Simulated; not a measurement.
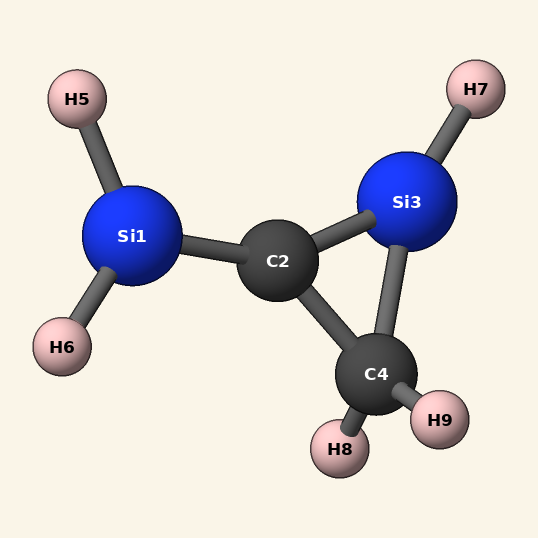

The questions are on Mulliken charges. The species has charge +1 and is a spin singlet. The computed structure is the end point of a PBE-D4/def2-SVP optimisation. No frequency run is at hand to confirm it as a minimum. Level of theory: RKS PBE-D4/def2-SVP.

### Which atom carries the highest charge (most positive or least negative)?

Si1 (0.50 e).

### And the lowest?

C2 (−0.33 e).

Give the Mulliken charges atom by atom.

| atom | value (e) |
| --- | --- |
| Si1 | 0.50 |
| C2 | −0.33 |
| Si3 | 0.48 |
| C4 | −0.13 |
| H5 | 0.04 |
| H6 | 0.05 |
| H7 | 0.10 |
| H8 | 0.15 |
| H9 | 0.15 |

Mulliken values depend strongly on the basis set and can even reverse the polarity of a bond.

Time and hardware: the run behind this (9 atoms in its input) took 19 s of wall time on 2 threads of Arm Neoverse V1. The host was shared, so the time is rough. The program was a development build.
